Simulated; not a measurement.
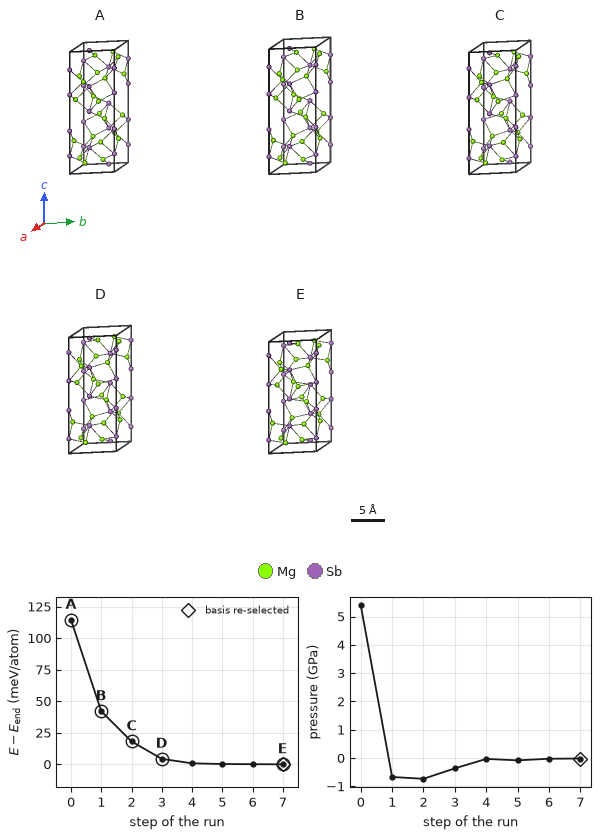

Frames of a relaxation of crystalline Mg$_{3}$Sb$_{2}$ (built on the corundum_167 type) (coarse preliminary run), marked on the history of the run. Style: ball-and-stick. Shown: the conventional cell (3 times the calculation's cell), slightly off an axis. Lengths and directions refer to the drawn axes.

Case: corundum type (R-3c, No. 167).

Computed with DFT PBE, scalar-relativistic, plane waves, PAW. Set-up: plane-wave cutoff 420 eV; k-point mesh 3 × 3 × 3; occupations gaussian; smearing width 0.1 eV; no spin polarisation; cell and atoms relaxed; force threshold 0.04 eV/Å; at most 70 steps.

### What happens along the run?

The largest moves relative to the cell, 0.48 Å, are those of Sb atoms. By element the largest moves are Sb 0.48 Å, Mg 0.34 Å. Cell: a = b 6.963 → 7.419 Å (+6.6 %), c 19.010 → 17.389 Å (−8.5 %). Volume +3.8 %. Some distances before and after: Mg–Sb 2.713 → 2.857 Å, Mg–Sb 2.884 → 2.971 Å. Among the angles between lasting bonds that change: Mg–Sb–Mg 164.2° → 142.6°, Sb–Mg–Sb 120.4° → 103.0°, Sb–Mg–Sb 84.7° → 98.9°. The space group stays R-3c (No. 167). The energy falls by 115 meV per atom in 6 accepted moves (7 points after the start). Largest force component: 0.3 eV/Å at the start, 0.0071 eV/Å at the end. Pressure: 5.39 GPa at the start and −0.01 GPa at the end. The SCF was repeated once at an unchanged geometry on a basis and grid sized afresh for the cell, which shifted the energy by 0.1 meV per atom at most. The run took 39 s on 1 thread of Intel(R) Xeon(R) 6975P-C (Granite Rapids) (shared host), peak memory 0.58 GiB. From step 0 to 1: Sb atoms move most (0.12 Å), volume +12.9 %, energy −72.4 meV per atom. From step 1 to 2: Sb atoms move most (0.20 Å), volume −2.2 %, energy −23.9 meV per atom. From step 2 to 3: Sb atoms move most (0.08 Å), volume −3.0 %, energy −13.8 meV per atom. From step 3 to 7: Sb atoms move most (0.11 Å), volume −3.0 %, energy −4.3 meV per atom.

```json
{"step": "0", "E − E(0), meV/atom": "0.00", "largest force component, eV/Å": "0.3015", "pressure, GPa": "5.39", "volume, Å³/atom": "26.606", "note": ""}
{"step": "1", "E − E(0), meV/atom": "-72.45", "largest force component, eV/Å": "0.2127", "pressure, GPa": "-0.67", "volume, Å³/atom": "30.046", "note": ""}
{"step": "2", "E − E(0), meV/atom": "-96.35", "largest force component, eV/Å": "0.0405", "pressure, GPa": "-0.73", "volume, Å³/atom": "29.376", "note": ""}
{"step": "3", "E − E(0), meV/atom": "-110.19", "largest force component, eV/Å": "0.0859", "pressure, GPa": "-0.36", "volume, Å³/atom": "28.494", "note": ""}
{"step": "4", "E − E(0), meV/atom": "-113.70", "largest force component, eV/Å": "0.0812", "pressure, GPa": "-0.03", "volume, Å³/atom": "27.616", "note": ""}
{"step": "5", "E − E(0), meV/atom": "-114.28", "largest force component, eV/Å": "0.0186", "pressure, GPa": "-0.08", "volume, Å³/atom": "27.740", "note": ""}
{"step": "6", "E − E(0), meV/atom": "-114.39", "largest force component, eV/Å": "0.0070", "pressure, GPa": "-0.02", "volume, Å³/atom": "27.630", "note": ""}
{"step": "7", "E − E(0), meV/atom": "-114.53", "largest force component, eV/Å": "0.0071", "pressure, GPa": "-0.01", "volume, Å³/atom": "27.630", "note": "same geometry, new basis"}
```
